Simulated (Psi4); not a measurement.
# C2H2S (ethynethiol): CCSD/def2-SVPD

What is the vertical ionisation energy of C2H2S (ethynethiol) at CCSD/def2-SVPD? 

The calculation is run with Psi4 1.11.

9 further runs of the same task are left out: 7 that didn't finish, 2 set aside as unsound or not needed.

**1. The structure to begin with**

C2H2S has 5 atoms, charge 0, and is taken as a singlet. As SMILES, `C#CS`. Geometry: relaxed at PBE0-D4/def2-TZVP.

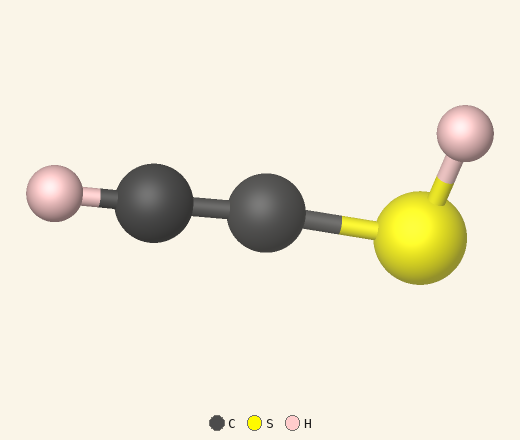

Viewed from a chosen angle; carbon dark grey, sulfur yellow, hydrogen pink.

**2. A single-point energy at CCSD/def2-SVPD**

Input file input.inp:

```
memory 1.6 GB

molecule geom {
  0 1
  C     -2.26162423    -0.64628633     0.00359048
  C      0.00132281    -0.42273173     0.04932185
  S      3.17266119    -0.37340988     0.15760316
  H     -4.26473392    -0.81900730    -0.04119603
  H      3.44667148     2.12235141    -0.24755412
  units au
  symmetry c1
}

set basis def2-SVPD
set puream true
set e_convergence 1e-09
set d_convergence 1e-08
set scf_type pk
set num_frozen_docc 7

e_tot, wfn = energy("ccsd", return_wfn=True)
```

Started as:

```
psi4 -n 1 input.inp input.out
```

input.out, shortened:

```text
[...]
  Running in c1 symmetry.
[...]
  Nuclear repulsion =   78.999381590977592
[...]
  Multiplicity = 1
[...]
  Nalpha       = 15
  Nbeta        = 15
[...]
    Number of basis functions: 83
[...]
   @RHF iter   1:  -474.10511722618094   -5.45729e-01   3.60608e-03 ADIIS/DIIS
[...]
   @RHF iter  13:  -474.17302769254144   -2.16005e-12   3.29791e-09 DIIS
[...]
    Orbital Energies [Eh]
    ---------------------
    Doubly Occupied:
       1A    -91.971584     2A    -11.269372     3A    -11.250280
       4A     -9.002484     5A     -6.690867     6A     -6.689253
       7A     -6.687141     8A     -1.081705     9A     -0.976730
      10A     -0.731758    11A     -0.650854    12A     -0.545022
      13A     -0.484828    14A     -0.407323    15A     -0.352073
[...]
  @RHF Final Energy:  -474.17302769254144
   => Energetics <=
    Nuclear Repulsion Energy =             78.9993815909775918
    One-Electron Energy =                -808.7622680998209717
    Two-Electron Energy =                 255.5898588163019554
    Total Energy =                       -474.1730276925414387
[...]
 Multipole Moments:
 ------------------------------------------------------------------------------------
     Multipole            Electronic (a.u.)      Nuclear  (a.u.)        Total (a.u.)
 ------------------------------------------------------------------------------------
 L = 1.  Multiply by 2.5417464519 to convert [e a0] to [Debye]
 Dipole X            :          1.4997935           -1.6366175           -0.1368241
 Dipole Y            :         -0.7141162            1.0482953            0.3341791
 Dipole Z            :          0.1738355           -0.2344416           -0.0606061
 Magnitude           :                                                    0.3661552
[...]
      * MP2 total energy                      = -474.575231457335576
[...]
      * CCSD total energy                     = -474.600604011776113
[...]
```

It took 14 s on 1 thread of Intel Xeon 6975P-C (Granite Rapids), shared host; peak memory 0.55 GiB.

**3. The doublet cation**

Input file c2h2s_ase.py:

```python
import numpy as np
from ase.calculators.psi4 import Psi4
from ase import Atoms

mol = Atoms(['C', 'C', 'S', 'H', 'H'], positions=[
    [-1.196800, -0.342000, 0.001900],
    [0.000700, -0.223700, 0.026100],
    [1.678900, -0.197600, 0.083400],
    [-2.256800, -0.433400, -0.021800],
    [1.823900, 1.123100, -0.131000],
])
calc = Psi4(atoms=mol, method='ccsd', basis='def2-SVPD', memory='1600MB', num_threads=1, charge=1, multiplicity=2, label='calc', reference='uhf')
calc.psi4.set_options({'puream': True, 'e_convergence': 1e-09, 'd_convergence': 1e-08, 'scf_type': 'pk', 'num_frozen_docc': 7, 'maxiter': 100})
mol.calc = calc

print(f'energy: {mol.get_potential_energy():.6f} eV')
```

Started as:

```
python c2h2s_ase.py
```

calc.dat, shortened:

```text
[...]
  Running in c1 symmetry.
[...]
  Nuclear repulsion =   78.999381575899974
[...]
  Multiplicity = 2
[...]
  Nalpha       = 15
  Nbeta        = 14
[...]
    Number of basis functions: 83
[...]
   @UHF iter   1:  -473.77377203252303   -2.14382e-01   3.70254e-03 DIIS/ADIIS
[...]
   @UHF iter  22:  -473.86225451901373   -2.78533e-12   6.47385e-09 DIIS
[...]
   @S^2 Observed:                9.059824286E-01
[...]
    Orbital Energies [Eh]
    ---------------------
    Alpha Occupied:
       1A    -92.295812     2A    -11.539749     3A    -11.527291
       4A     -9.322026     5A     -7.018487     6A     -7.007315
       7A     -7.004923     8A     -1.368360     9A     -1.280648
      10A     -0.985818    11A     -0.918980    12A     -0.819165
      13A     -0.781988    14A     -0.677869    15A     -0.673907
    Alpha Virtual:
      16A     -0.113395    17A     -0.089354    18A     -0.071426
      19A     -0.070239    20A     -0.042425    21A     -0.038185
      22A     -0.038021    23A     -0.010606    24A      0.013210
      25A      0.027759    26A      0.046741    27A      0.081262
[...]
  @UHF Final Energy:  -473.86225451901373
   => Energetics <=
    Nuclear Repulsion Energy =             78.9993815758999745
    One-Electron Energy =                -800.2487550506201615
    Two-Electron Energy =                 247.3871189557064270
    Total Energy =                       -473.8622545190137316
  UHF NO Occupations:
  HONO-2 :   13  A 1.9744091
  HONO-1 :   14  A 1.9528317
[...]
 Multipole Moments:
 ------------------------------------------------------------------------------------
     Multipole            Electronic (a.u.)      Nuclear  (a.u.)        Total (a.u.)
 ------------------------------------------------------------------------------------
 L = 1.  Multiply by 2.5417464519 to convert [e a0] to [Debye]
 Dipole X            :          1.3497457           -1.6366175           -0.2868718
 Dipole Y            :         -0.6143217            1.0482953            0.4339735
 Dipole Z            :          0.1517403           -0.2344416           -0.0827013
 Magnitude           :                                                    0.5267523
[...]
      * MP2 total energy                      = -474.220159397814314
[...]
      * CCSD total energy                     = -474.259457880432478
```

Standard output:

```text
energy: -12905.257184 eV
```

It took 34 s on 1 thread of Intel Xeon 6975P-C (Granite Rapids), shared host; peak memory 0.58 GiB.

**4. Summary of results**

Level: CCSD/def2-SVPD, 7 core orbitals frozen.

```
                                                                  quantity          value
                                               singlet C2H2S: total energy  -474.60060 Eh
                        singlet C2H2S: HOMO energy (Hartree–Fock orbitals)       -9.58 eV
                        singlet C2H2S: LUMO energy (Hartree–Fock orbitals)        2.11 eV
                      singlet C2H2S: HOMO–LUMO gap (Hartree–Fock orbitals)       11.69 eV
                singlet C2H2S: correlation energy (7 core orbitals frozen)     -427.6 mEh
                                              singlet C2H2S: T1 diagnostic          0.013
                                              doublet cation: total energy  -474.25946 Eh
doublet cation: HOMO energy (Hartree–Fock orbitals) (highest over α and β)      -18.09 eV
 doublet cation: LUMO energy (Hartree–Fock orbitals) (lowest over α and β)       -7.45 eV
               doublet cation: correlation energy (7 core orbitals frozen)     -397.2 mEh
                         doublet cation: ⟨S²⟩ of the reference determinant          0.906
                                             doublet cation: T1 diagnostic          0.045
                        vertical ionisation energy (to the doublet cation)       9.283 eV
```

**Reading.** The vertical ionisation energy comes to 9.28 eV (896 kJ/mol). ⟨S²⟩ (doublet cation) is 0.91 where a pure doublet has 0.75: the reference is spin-contaminated. The T1 diagnostic (doublet cation) of 0.045 is above the customary mark for such species, so a single reference may not serve.
